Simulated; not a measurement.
**BH₄SeS+: two torsions**

Aim: map the energy of BH₄SSe, SMILES B[Se][SH2+], charge +1 over two coordinates, and find its wells, ridges and stiffness.

The runs use an electronic-structure code; RKS PBE-D4/def2-TZVP.

## 1. The system as given

SMILES `B[Se][SH2+]`, 7 atoms, charge 1, spin multiplicity 1.

Atoms are counted from 1 here; the program's logs count them from 0.

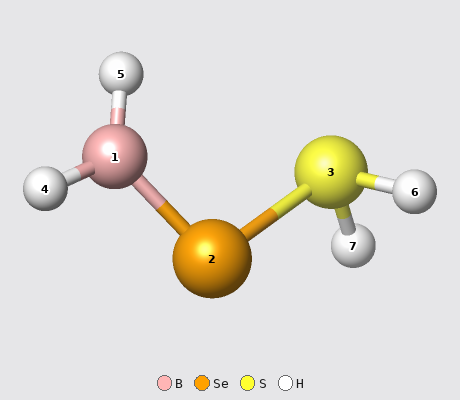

The starting geometry (boron pink, selenium orange, sulfur yellow, hydrogen white); atoms are numbered from 1 in the order of the file.

As a file:

```xyz
7

B    -1.4666    0.4712   -0.6741
Se   -0.6753   -0.5294    0.7326
S     1.5906   -0.1733    0.2110
H    -2.6753    0.3991   -0.5645
H    -0.8636    1.0680   -1.5313
H     2.0382    0.2234    1.4501
H     2.0520   -1.4589    0.3762
```

This geometry comes from a loose relaxation at PBE in a small basis, which is not shown.

## 2. Geometry optimisation

The input, input.yaml:

```yaml
crystal:
  periodic: [false, false, false]
  atoms:
    - { symbol: B, position_ang: [-1.466597, 0.471184, -0.674096] }
    - { symbol: Se, position_ang: [-0.675335, -0.529405, 0.732612] }
    - { symbol: S, position_ang: [1.590623, -0.173303, 0.210964] }
    - { symbol: H, position_ang: [-2.675326, 0.399143, -0.564497] }
    - { symbol: H, position_ang: [-0.863552, 1.067971, -1.53134] }
    - { symbol: H, position_ang: [2.038184, 0.223359, 1.450113] }
    - { symbol: H, position_ang: [2.052003, -1.45895, 0.376234] }
total_charge: 1
basis:
  gaussian: { orbitals: def2-TZVP }
hamiltonian:
  xc: pbe
  dispersion: d4
output:
  forces: true
relax:
  f_tol: 0.003
  max_steps: 120
```

The run is started by

```console
$ dft run input.yaml --threads 1 --pin off --max-ram 2560MiB --backend cpu --events-out ev --progress --plain --runs-dir out
```

The program printed (excerpt; [...] marks lines left out):

```text
Warning: RAYON_NUM_THREADS=1 ignored (pool sized by the plan → 1); use --threads N
[...]
Functional definition: PBE
[...]
993 factors; their error is unknown
[...]
mean field -76903.38097310 eV, -2826.1471237777 hartree, gradient 3.3e-5 eV, S^2 0.000000; 0 other end points of the search recorded, 0 dependent functions left out
[...]
reference -76903.38101406 eV, -2826.1471252828 hartree; 29, 29 occupied and 111, 111 virtual orbitals, 993 factors
relax step   1: F+E_penalty+E_count = -76903.50992867 eV  Δ(F+E_penalty+E_count) = +0.000e0 eV  max|allowed force component| = 4.024e-1 eV/Å  Δτ_max = 0.0000 Å  (29 SCF iters, accepted)
[...]
relax step   3: F+E_penalty+E_count = -76903.52888399 eV  Δ(F+E_penalty+E_count) = -3.606e-3 eV  max|allowed force component| = 1.158e-1 eV/Å  Δτ_max = 0.0201 Å  (31 SCF iters, accepted)
[...]
relax step   5: F+E_penalty+E_count = -76903.53024890 eV  Δ(F+E_penalty+E_count) = -4.592e-4 eV  max|allowed force component| = 2.700e-2 eV/Å  Δτ_max = 0.0122 Å  (32 SCF iters, accepted)
[...]
relax step   7: F+E_penalty+E_count = -76903.53042760 eV  Δ(F+E_penalty+E_count) = +5.168e-7 eV  max|allowed force component| = 3.263e-2 eV/Å  Δτ_max = 0.0008 Å  (21 SCF iters, rejected (line search))
[...]
relax step   9: F+E_penalty+E_count = -76903.53060764 eV  Δ(F+E_penalty+E_count) = -1.555e-4 eV  max|allowed force component| = 3.641e-3 eV/Å  Δτ_max = 0.0109 Å  (31 SCF iters, accepted)
[...]
relax step  10: F+E_penalty+E_count = -76903.53062488 eV  Δ(F+E_penalty+E_count) = -1.723e-5 eV  max|allowed force component| = 9.321e-4 eV/Å  Δτ_max = 0.0058 Å  (32 SCF iters, accepted)
[...]
relax step  11: F+E_penalty+E_count = -76903.53063131 eV  Δ(F+E_penalty+E_count) = -6.438e-6 eV  max|allowed force component| = 1.438e-3 eV/Å  Δτ_max = 0.0063 Å  (32 SCF iters, accepted)
993 factors; their error is unknown
[...]
mean field -76903.40037129 eV, -2826.1478366478 hartree, gradient 3.5e-5 eV, S^2 0.000000; 1 other end points of the search recorded, 0 dependent functions left out
[...]
reference -76903.40041206 eV, -2826.1478381460 hartree; 29, 29 occupied and 111, 111 virtual orbitals, 993 factors
Total energy: -76903.53067208 eV, -2826.1526251137 hartree
Atom 0 at    -1.456240     0.459136    -0.667919 Å, force    -0.000184     0.000465    -0.000807 eV/Å
Atom 1 at    -0.654518    -0.518416     0.764421 Å, force     0.001438    -0.000340     0.001151 eV/Å
Atom 2 at     1.542529    -0.151184     0.214488 Å, force    -0.000122    -0.001102    -0.000059 eV/Å
Atom 3 at    -2.650099     0.404944    -0.582707 Å, force    -0.000003    -0.000252     0.000358 eV/Å
Atom 4 at    -0.825382     1.026440    -1.504320 Å, force     0.000234     0.000362    -0.000475 eV/Å
Atom 5 at     2.024497     0.206064     1.442895 Å, force    -0.000862     0.000005     0.000091 eV/Å
Atom 6 at     2.019213    -1.426984     0.333132 Å, force    -0.000501     0.000862    -0.000260 eV/Å
Dipole moment:     0.769080    -0.006028     0.005579 e Å
```

It took 42 s on 1 thread of Arm Neoverse V2, shared host; peak memory 0.16 GiB.

Energy and force along the way:

| step | energy from step 1 (eV) | largest force component (eV/Å) |
| --- | --- | --- |
| 1 | 0.0000 | 0.4024 |
| 2 | -0.0153 | 0.1848 |
| 3 | -0.0190 | 0.1158 |
| 4 | -0.0199 | 0.0511 |
| 5 | -0.0203 | 0.0270 |
| 6 | -0.0205 | 0.0328 |
| 7 | -0.0205 | 0.0326 |
| 8 | -0.0205 | 0.0262 |
| 9 | -0.0207 | 0.0036 |
| 10 | -0.0207 | 0.0009 |
| 11 | -0.0207 | 0.0014 |

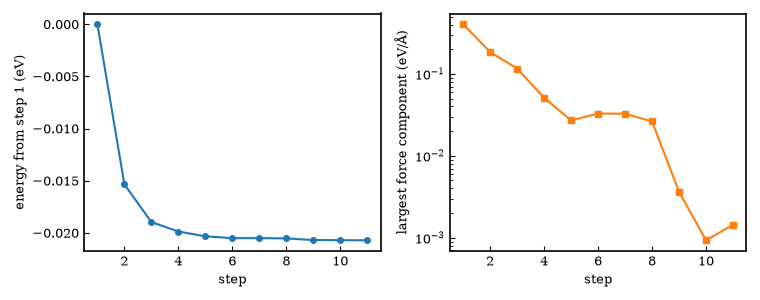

Energy and largest force along the relaxation.

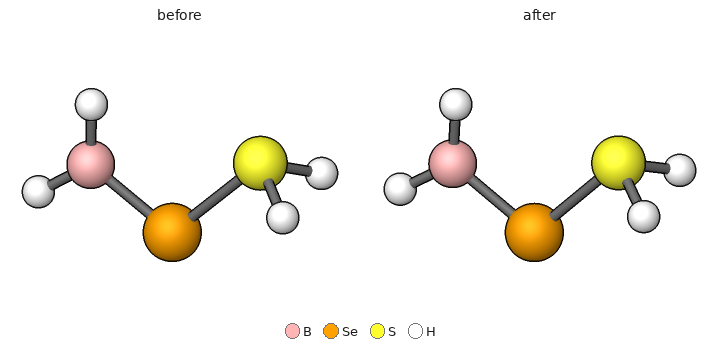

The geometry before (left) and after (right).

Bonds that changed most:

| bond | before (Å) | after (Å) | change (Å) |
| --- | --- | --- | --- |
| Se2–S3 | 2.352 | 2.294 | -0.058 |
| B1–H4 | 1.216 | 1.198 | -0.018 |
| B1–H5 | 1.206 | 1.191 | -0.015 |
| B1–Se2 | 1.899 | 1.910 | +0.012 |
| S3–H6 | 1.376 | 1.367 | -0.009 |
| S3–H7 | 1.376 | 1.367 | -0.009 |

## 3. The grid

- dihedral B1–Se2–S3–H6: 12 values from −180 to 150 °, periodic
- dihedral H4–B1–Se2–S3: 12 values from −180 to 150 °, periodic

Nothing else is relaxed (all other coordinates rigid). Energies count from the relaxed molecule at the same level. Points are written as (first, second).

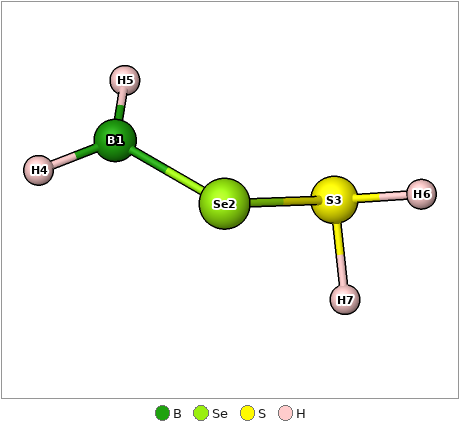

The geometry at (150°, 150°).

Below, 3 of the grid's runs; all are launched alike.

## 4. The run at (150°, 150°)

The input, input.yaml:

```yaml
crystal:
  periodic: [false, false, false]
  atoms:
    - { symbol: B, position_ang: [-1.45624, 0.459136, -0.667919] }
    - { symbol: Se, position_ang: [-0.654518, -0.518416, 0.764421] }
    - { symbol: S, position_ang: [1.263273, -1.161356, -0.318633] }
    - { symbol: H, position_ang: [-2.650099, 0.404944, -0.582707] }
    - { symbol: H, position_ang: [-0.825382, 1.02644, -1.50432] }
    - { symbol: H, position_ang: [2.115003, -1.219727, 0.7491] }
    - { symbol: H, position_ang: [1.076758, -2.515676, -0.319082] }
total_charge: 1
basis:
  gaussian: { orbitals: def2-TZVP }
hamiltonian:
  xc: pbe
  dispersion: d4
output:
  forces: true
```

The run is started by

```console
$ dft run input.yaml --threads 1 --pin off --max-ram 2560MiB --backend cpu --events-out ev --progress --plain --runs-dir out
```

The program printed (excerpt; [...] marks lines left out):

```text
Warning: RAYON_NUM_THREADS=1 ignored (pool sized by the plan → 1); use --threads N
[...]
Functional definition: PBE
[...]
993 factors; their error is unknown
[...]
mean field -76903.17782444 eV, -2826.1396582020 hartree, gradient 6.5e-5 eV, S^2 0.000000; 0 other end points of the search recorded, 0 dependent functions left out
[...]
reference -76903.17786545 eV, -2826.1396597093 hartree; 29, 29 occupied and 111, 111 virtual orbitals, 993 factors
Total energy: -76903.30806293 eV, -2826.1444443783 hartree
Atom 0 at    -1.456240     0.459136    -0.667919 Å, force    -0.130459     0.087202    -0.268893 eV/Å
Atom 1 at    -0.654518    -0.518416     0.764421 Å, force    -0.036124    -0.634726     0.090790 eV/Å
Atom 2 at     1.263273    -1.161356    -0.318633 Å, force     0.201038     0.373839     0.120664 eV/Å
Atom 3 at    -2.650099     0.404944    -0.582707 Å, force    -0.000903     0.402922     0.212122 eV/Å
Atom 4 at    -0.825382     1.026440    -1.504320 Å, force     0.010064    -0.256880    -0.181622 eV/Å
Atom 5 at     2.115003    -1.219727     0.749100 Å, force     0.064673    -0.005647    -0.036120 eV/Å
Atom 6 at     1.076758    -2.515676    -0.319082 Å, force    -0.108289     0.033290     0.063060 eV/Å
Dipole moment:     0.640692    -0.378206    -0.200637 e Å
```

Run time: 3.4 s. Hardware: 1 thread of Arm Neoverse V2, shared host; peak memory 0.15 GiB.

Energy on the map's scale: 21 kJ/mol.

## 5. Grid point (120°, −180°)

The input, input.yaml:

```yaml
crystal:
  periodic: [false, false, false]
  atoms:
    - { symbol: B, position_ang: [-1.45624, 0.459136, -0.667919] }
    - { symbol: Se, position_ang: [-0.654518, -0.518416, 0.764421] }
    - { symbol: S, position_ang: [1.542529, -0.15112, 0.214531] }
    - { symbol: H, position_ang: [-2.650099, 0.404944, -0.582707] }
    - { symbol: H, position_ang: [-0.825382, 1.02644, -1.50432] }
    - { symbol: H, position_ang: [1.954688, 0.486474, 1.351414] }
    - { symbol: H, position_ang: [2.076656, -1.342909, 0.618659] }
total_charge: 1
basis:
  gaussian: { orbitals: def2-TZVP }
hamiltonian:
  xc: pbe
  dispersion: d4
output:
  forces: true
```

The run is started by

```console
$ dft run input.yaml --threads 1 --pin off --max-ram 2560MiB --backend cpu --events-out ev --progress --plain --runs-dir out
```

The program printed (excerpt; [...] marks lines left out):

```text
Warning: RAYON_NUM_THREADS=1 ignored (pool sized by the plan → 1); use --threads N
[...]
Functional definition: PBE
[...]
993 factors; their error is unknown
[...]
mean field -76903.39679249 eV, -2826.1477051293 hartree, gradient 3.4e-5 eV, S^2 0.000000; 0 other end points of the search recorded, 0 dependent functions left out
[...]
reference -76903.39683332 eV, -2826.1477066299 hartree; 29, 29 occupied and 111, 111 virtual orbitals, 993 factors
Total energy: -76903.52715440 eV, -2826.1524958412 hartree
Atom 0 at    -1.456240     0.459136    -0.667919 Å, force     0.003744    -0.024884    -0.011466 eV/Å
Atom 1 at    -0.654518    -0.518416     0.764421 Å, force    -0.008519    -0.006810     0.005737 eV/Å
Atom 2 at     1.542529    -0.151120     0.214531 Å, force     0.008821     0.034920     0.005016 eV/Å
Atom 3 at    -2.650099     0.404944    -0.582707 Å, force     0.000828     0.008152     0.005781 eV/Å
Atom 4 at    -0.825382     1.026440    -1.504320 Å, force     0.000108     0.001424    -0.002880 eV/Å
Atom 5 at     1.954688     0.486474     1.351414 Å, force     0.018685    -0.007590     0.002845 eV/Å
Atom 6 at     2.076656    -1.342909     0.618659 Å, force    -0.023668    -0.005211    -0.005034 eV/Å
Dipole moment:     0.767861     0.051739     0.036751 e Å
```

It took 3.2 s on 1 thread of Arm Neoverse V2, shared host; peak memory 0.15 GiB.

Energy on the map's scale: 0.34 kJ/mol.

## 6. Point (−90°, −60°)

The input, input.yaml:

```yaml
crystal:
  periodic: [false, false, false]
  atoms:
    - { symbol: B, position_ang: [-1.45624, 0.459136, -0.667919] }
    - { symbol: Se, position_ang: [-0.654518, -0.518416, 0.764421] }
    - { symbol: S, position_ang: [-1.545306, 0.677315, 2.508275] }
    - { symbol: H, position_ang: [-2.650099, 0.404944, -0.582707] }
    - { symbol: H, position_ang: [-0.825382, 1.02644, -1.50432] }
    - { symbol: H, position_ang: [-0.570523, 1.625054, 2.65143] }
    - { symbol: H, position_ang: [-2.352492, 1.528811, 1.80658] }
total_charge: 1
basis:
  gaussian: { orbitals: def2-TZVP }
hamiltonian:
  xc: pbe
  dispersion: d4
output:
  forces: true
```

The run is started by

```console
$ dft run input.yaml --threads 1 --pin off --max-ram 2560MiB --backend cpu --events-out ev --progress --plain --runs-dir out
```

The program printed (excerpt; [...] marks lines left out):

```text
Warning: RAYON_NUM_THREADS=1 ignored (pool sized by the plan → 1); use --threads N
[...]
Functional definition: PBE
[...]
993 factors; their error is unknown
[...]
mean field -76902.45013374 eV, -2826.1129160622 hartree, gradient 2.1e-5 eV, S^2 0.000000; 0 other end points of the search recorded, 0 dependent functions left out
[...]
reference -76902.45017402 eV, -2826.1129175422 hartree; 29, 29 occupied and 111, 111 virtual orbitals, 993 factors
Total energy: -76902.58449304 eV, -2826.1178536753 hartree
Atom 0 at    -1.456240     0.459136    -0.667919 Å, force    -1.068295     0.702199    -0.673799 eV/Å
Atom 1 at    -0.654518    -0.518416     0.764421 Å, force     1.505937    -0.507860     1.167505 eV/Å
Atom 2 at    -1.545306     0.677315     2.508275 Å, force    -0.433040    -0.413624    -0.048626 eV/Å
Atom 3 at    -2.650099     0.404944    -0.582707 Å, force    -0.048971     0.715937     0.004951 eV/Å
Atom 4 at    -0.825382     1.026440    -1.504320 Å, force     0.106050    -0.513120    -0.279812 eV/Å
Atom 5 at    -0.570523     1.625054     2.651430 Å, force     0.056380    -0.000467    -0.183363 eV/Å
Atom 6 at    -2.352492     1.528811     1.806580 Å, force    -0.118060     0.016935     0.013144 eV/Å
Dipole moment:    -0.265896     0.695295     0.369574 e Å
```

Wall time 3.4 s (1 thread of Arm Neoverse V2, shared host); peak memory 0.15 GiB.

That is 91 kJ/mol from the zero.

## 7. All points together

144 points were computed. Energies in kJ/mol, from the relaxed molecule at the same level:

```tsv
dihedral H4–B1–Se2–S3 (°) ↓, dihedral B1–Se2–S3–H6 (°) →	−180	−150	−120	−90	−60	−30	0	30	60	90	120	150
150	25	32	36	32	29	29	28	27	27	25	22	21
120	83	92	96	89	81	81	83	83	84	83	80	78
90	133	139	140	134	125	125	134	141	139	133	128	128
60	89	89	87	87	84	84	93	101	96	88	84	86
30	34	35	34	35	36	35	38	43	39	32	29	31
0	13	18	19	18	18	18	18	19	17	13	9	10
−30	33	40	43	38	35	36	35	35	35	34	30	29
−60	89	97	100	91	83	85	87	87	89	89	85	84
−90	134	140	140	133	124	126	136	140	138	132	128	128
−120	84	84	83	83	81	82	90	96	90	82	78	80
−150	26	27	27	28	29	29	33	36	31	24	21	23
−180	4	8	10	10	10	10	10	10	8	3	0	1
```

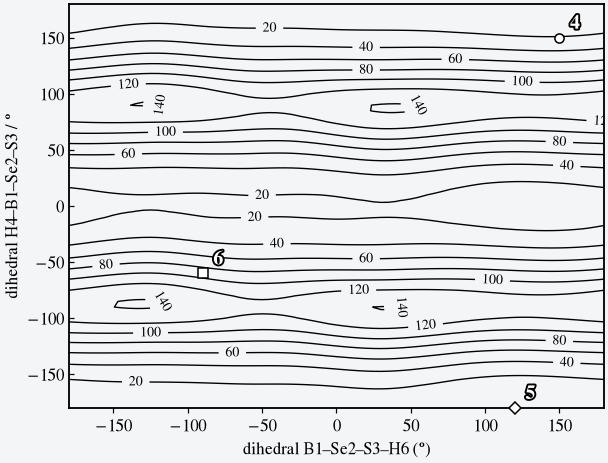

The map; numbers mark the steps of this session that print a point's run. In the figure: contour lines labelled in kJ/mol. Between grid points the surface is interpolated.

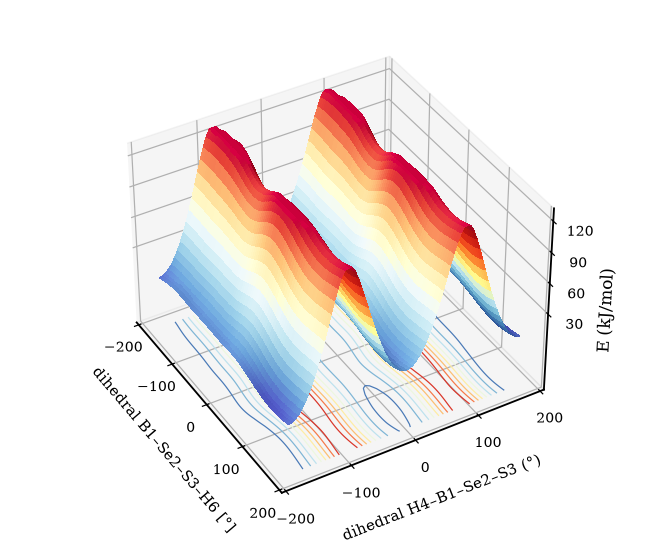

The same map in relief. The picture shows a relief with its contours projected below, the highest walls cut off. Between grid points the surface is interpolated.

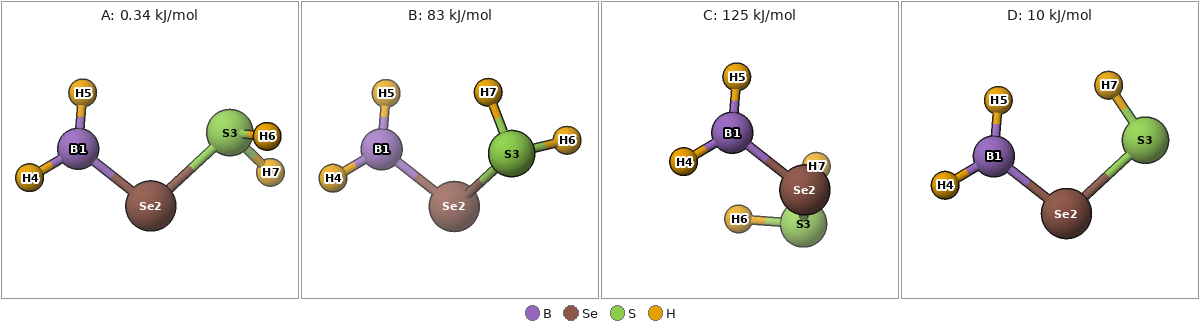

Structures on the grid, at one scale: A at (120°, −180°); B at (−120°, −120°); C at (−30°, 90°); D at (−90°, −180°).

On the same grid, largest force on an atom (eV/Å):

```csv
"dihedral H4–B1–Se2–S3 (°) ↓, dihedral B1–Se2–S3–H6 (°) →",−180,−150,−120,−90,−60,−30,0,30,60,90,120,150
150,0.68,0.71,0.71,0.55,0.49,0.52,0.48,0.43,0.48,0.61,0.65,0.64
120,1.83,1.84,1.70,1.59,1.66,1.66,1.50,1.41,1.55,1.76,1.82,1.80
90,3.52,3.46,3.32,3.31,3.35,3.32,3.23,3.24,3.44,3.53,3.47,3.46
60,2.21,2.00,1.86,1.94,2.04,1.99,1.98,2.18,2.31,2.25,2.21,2.25
30,1.12,0.97,0.80,0.80,0.85,0.79,0.81,1.06,1.20,1.12,1.06,1.11
0,0.87,0.81,0.68,0.56,0.56,0.56,0.57,0.70,0.82,0.87,0.88,0.88
−30,1.14,1.20,1.03,0.79,0.80,0.85,0.79,0.81,0.99,1.12,1.10,1.06
−60,2.26,2.31,2.14,1.97,2.01,2.03,1.92,1.86,2.03,2.23,2.25,2.21
−90,3.54,3.42,3.22,3.24,3.33,3.34,3.30,3.33,3.48,3.52,3.46,3.48
−120,1.74,1.52,1.41,1.52,1.67,1.65,1.59,1.72,1.84,1.82,1.80,1.82
−150,0.60,0.46,0.42,0.49,0.51,0.48,0.58,0.72,0.71,0.67,0.64,0.65
−180,0.18,0.29,0.34,0.35,0.36,0.36,0.34,0.34,0.28,0.16,0.04,0.05
```

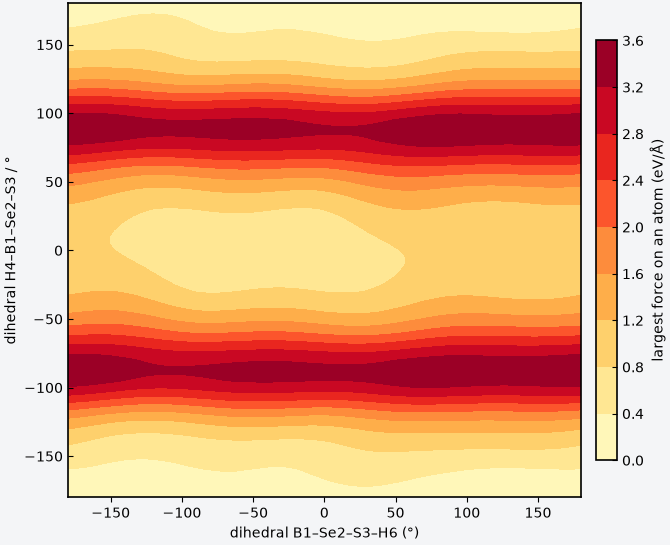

The largest force on an atom over the grid. Drawn: filled contours. Between grid points the surface is interpolated.

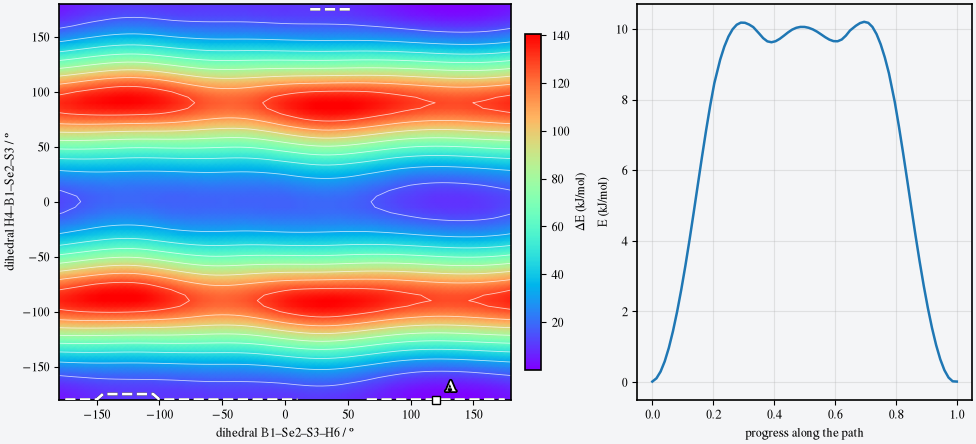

The easiest path on the interpolated surface, from its minimum near A. In the figure: a smooth colour map, a line along the lowest path, the energy along the path at the right.

## 8. Summary of results

| quantity | value |
| --- | --- |
| lowest point | (120°, −180°), 0.34 kJ/mol |
| highest computed point | (30°, 90°), 140 kJ/mol above the lowest |
| largest force on an atom (eV/Å) | 0.04 at (120°, −180°) to 3.54 at (−180°, −90°); 0.04 at the lowest point |
| time for the whole task | 9.1 min on 1 thread, shared host |

**Reading.** The lowest computed point is at (120°, −180°), 0.34 kJ/mol from the relaxed molecule at the same level. Higher local minima lie near (120°, 0°) (9 kJ/mol above the lowest at that grid point); (−90°, 0°) (17 kJ/mol above the lowest at that grid point). The highest computed point, (30°, 90°), lies 140 kJ/mol above the lowest. On the interpolated surface the easiest way out of the lowest well to its copy in the next cell or period passes a barrier of about 10 kJ/mol. Round the minimum the two coordinates are nearly uncoupled.
